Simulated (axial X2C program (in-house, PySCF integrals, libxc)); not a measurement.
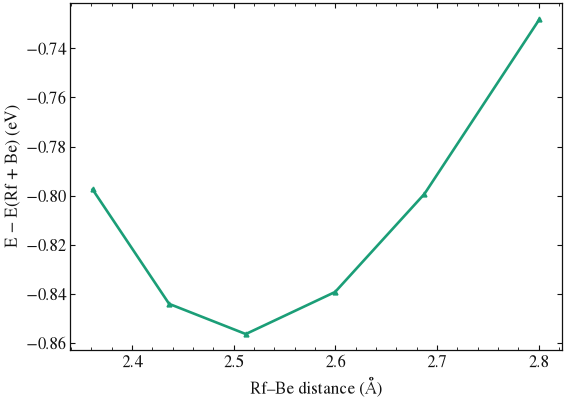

Figure 1. Energy at 6 bond lengths, for one set of occupations held fixed; the line joins the points. A polynomial of degree 4 through 6 points gives rₑ = 2.507 Å, ωₑ = 375.5 cm⁻¹, ωₑxₑ = 4.4 cm⁻¹ and Bₑ = 0.3077 cm⁻¹. The minimum lies 0.86 eV below Rf + Be, each computed as one determinant at the same level.

Run report: RfBe, relativistic diatomic calculation

RfBe, single determinant with Ω = 1. Computed at this level: PBE0, two-component X2C with atomic mean-field Coulomb and Gaunt terms, Rf dyall-cv3z, Be dyall-cv3z (cores contracted) (axial X2C program (in-house, PySCF integrals, libxc)).

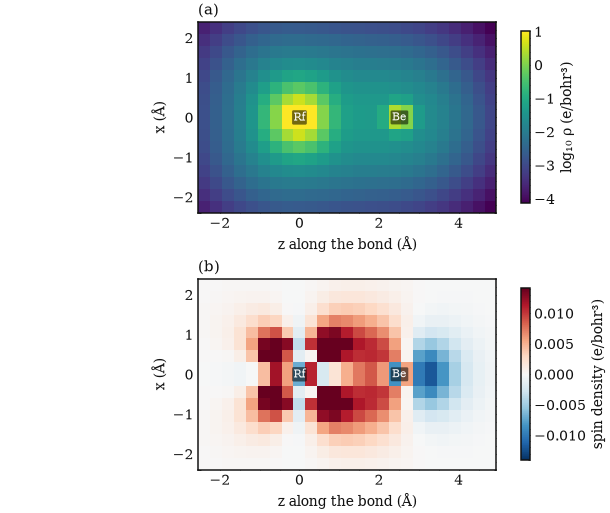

Figure 2. (a) electron density on a logarithmic scale; (b) spin density, in a plane that holds the axis, at 2.51 Å, on points 0.3 Å apart (one half computed, the other mirrored); the structure near the nuclei is finer than these points.

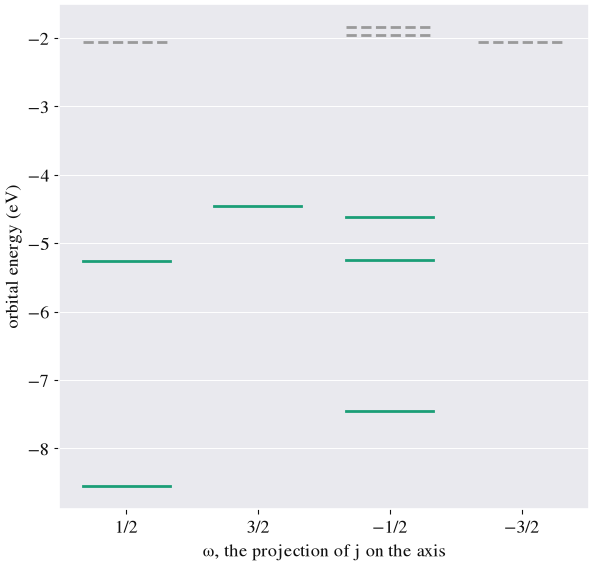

Figure 3. Orbital energies near the frontier at 2.51 Å, filled (solid) and empty (dashed). The highest filled spinor (3/2; 75 % Rf d, 20 % Be p) lies at −4.46 eV, the lowest empty one (−3/2; 95 % Rf d, 4 % Be p) at −2.06 eV.

These pictures come from the run below.

Input file:
```
{"zs": [104, 4], "q": 0, "bas": ["dyall-cv3z", "dyall-cv3z"], "levels": ["PBE0", "HF", "BLYP"], "cc": true, "r0": 2.59, "thr": -1.0, "nmax": 90, "npts": 10, "nst": 2, "ntry": 6}
```

The line is the task of a batch: nuclear charges, charge, bases, the levels to run, a first guess of the distance and further settings. This report covers PBE0 with spin-orbit coupling. The log is that of the reference distance 2.512 Å, started from orbitals converged before.

The run was one of a batch that the task file lists, launched with:
```bash
python <driver script> task.json out
```

The program's output:
```
two-component X2C + atomic mean field  PBE0
basis functions 276  fitting functions 1212  grid points 5081
iter        total energy     max residual
   1     -38654.296543907     2.18e-05
   2     -38654.296543953     1.92e-05
   3     -38654.296543968     1.62e-05
   4     -38654.296544014     1.15e-05
   5     -38654.296544031     5.25e-06
   6     -38654.296544039     3.10e-06
   7     -38654.296544042     2.18e-06
   8     -38654.296544044     1.22e-06
converged
one-electron -52335.67727890  Coulomb 14262.68650960  exact exchange -152.36374383  xc functional -469.02719760  nuclear repulsion 87.63444257  atomic mean-field constant -47.54927589
```

The points of the curve:

```csv
R (Å),E (hartree),"dipole (D; origin at the first atom, positive when the second is positive)",highest filled (eV),lowest empty (eV)
2.361,−38654.294379,−2.01,−4.61,−2.13
2.437,−38654.296092,−1.97,−4.53,−2.10
2.512,−38654.296544,−1.94,−4.46,−2.06
2.600,−38654.295914,−1.91,−4.39,−2.02
2.688,−38654.294445,−1.87,−4.32,−1.98
2.801,−38654.291830,−1.83,−4.24,−1.94
```

Key numbers:

- outcome: converged
- bond length rₑ: 2.507 Å
- ωₑ: 375.5 cm⁻¹
- energy at the minimum: −38654.29655 hartree
- depth below the fragments: 0.86 eV
- hardware: 1 thread of Intel Xeon (Granite Rapids), 192 GiB of memory available, shared host
- wall time: 12 s

Remarks:

To bear in mind: 6 of the 10 points asked for were kept.
